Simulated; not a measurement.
## Electronic structure of C₂H₄OSi in real space

```xyz
8

C    -0.1925    1.6017   -0.2184
C     0.0055    0.3222    0.0269
O     0.5656   -0.3077    1.1478
Si    0.1057   -1.4505   -0.0095
H    -0.6446    1.9069   -1.1518
H     0.0905    2.3619    0.5015
H     1.1984   -2.1720   -0.6932
H    -1.0364   -2.3195    0.3408
```

Geometry: PBE0-D4/def2-TZVP.

The calculation used an electronic-structure code, RKS PBE0-D4/def2-TZVPP.

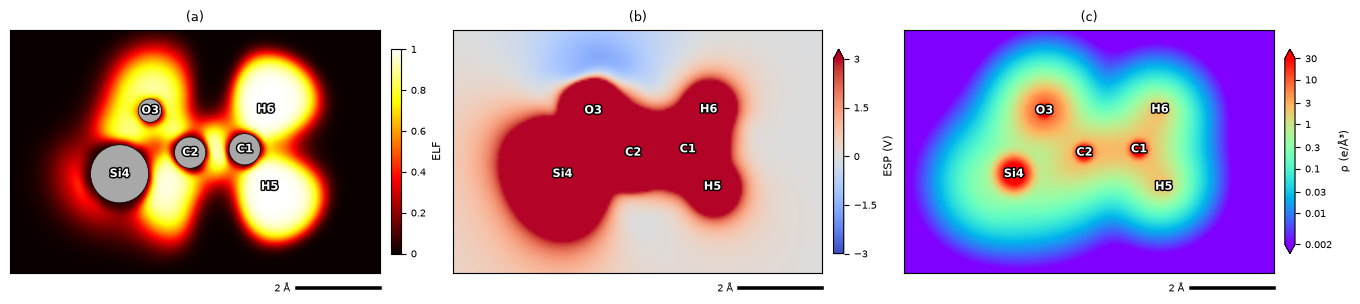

Figure 1. (a) electron localisation function; (b) electrostatic potential; (c) total electron density on the plane of atoms O3, C2 and Si4. Grey discs cover the atomic cores in the ELF map.

### What does the map show?

- Atoms in the plane: C, O, Si and H.
- C–C (1.32 Å): the density is about 2.4 e/Å³ at the midpoint; the ELF peaks at about 0.90 between the atoms: a multiple bond.
- C–O (1.40 Å): the density is about 2.1 e/Å³ at the midpoint, with its minimum of 1.8 e/Å³ about 0.5 Å from C; the ELF peaks at about 0.85 between the atoms: a polar covalent bond.
- Si–O (1.69 Å): ρ at the midpoint is about 1.1 e/Å³; the ELF peaks at about 0.80 between the atoms, as expected for a polar covalent bond.
- C–Si (1.78 Å): ρ at the midpoint is about 0.96 e/Å³; the ELF peaks at about 0.85 between the atoms (a covalent bond).
- C–H (1.08 Å): ρ at the midpoint is about 2 e/Å³; the ELF climbs to about 1 towards the hydrogen, as it does in any bond to H; an ordinary covalent bond to hydrogen.
- The ELF also peaks beside O3, away from the bonds: lone-pair regions.
- In this plane, outside the dense part of the molecule, the potential is most negative (−1.6 V) near O3.

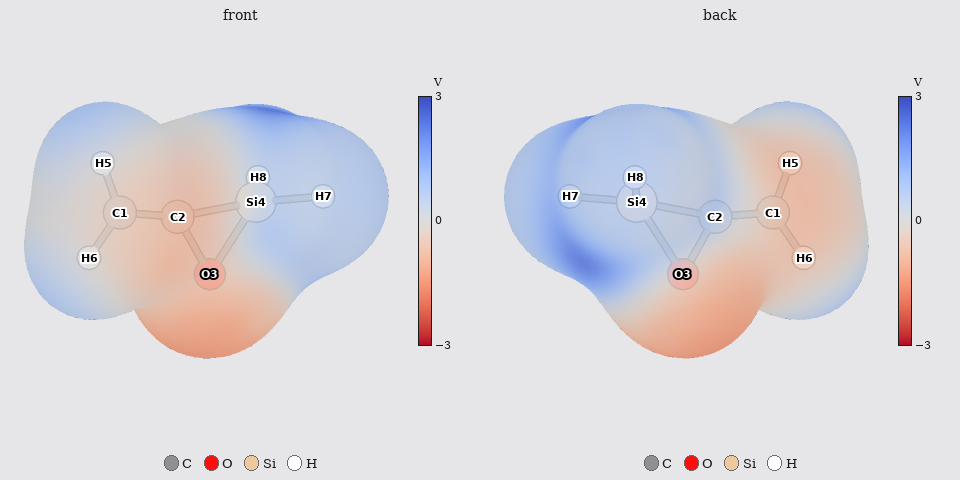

Figure 2. The electrostatic potential painted on the density surface at 0.002 e/bohr³, seen from the front and from behind; the colour scale runs from red (negative) to blue (positive).

### Where is the surface potential most negative and most positive?

The most negative region (about −1.4 V, or −32 kcal/mol for a unit charge) lies over O3, the most positive (about +2.2 V, or +51 kcal/mol for a unit charge) over Si4. O3 is a likely acceptor of a hydrogen bond.

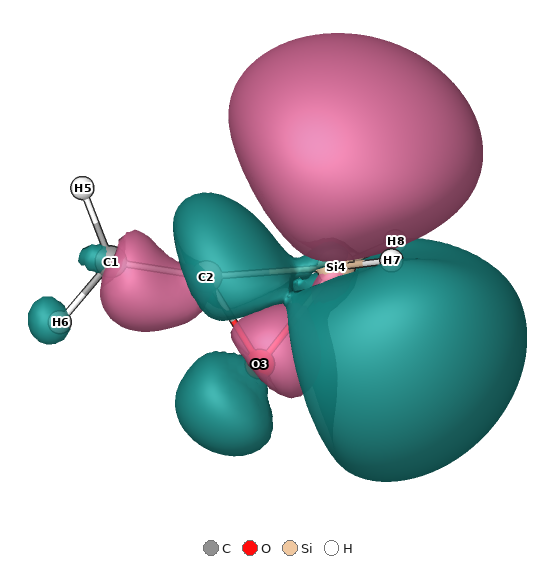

Figure 3. The LUMO at ±0.05 Å⁻³ᐟ² (teal and pink are the two phases), seen across its widest extent.

### Where does this orbital lie, and at what energy?

By Hirshfeld shares it lies mainly on Si4 (about 65 %), O3 (about 10 %), C2 (about 10 %), H8 (about 5 %) and H7 (about 5 %). Its energy is −0.94 eV.

Time and hardware: the PBE0-D4/def2-TZVPP single point behind this (8 atoms in its input) took 2.8 s on 2 threads of Arm Neoverse V1. Launch command: `dft run in.yaml --threads 2 --pin off --events-out ev --progress --plain --max-ram 4352MiB`. The host was shared, and the program was a development build.
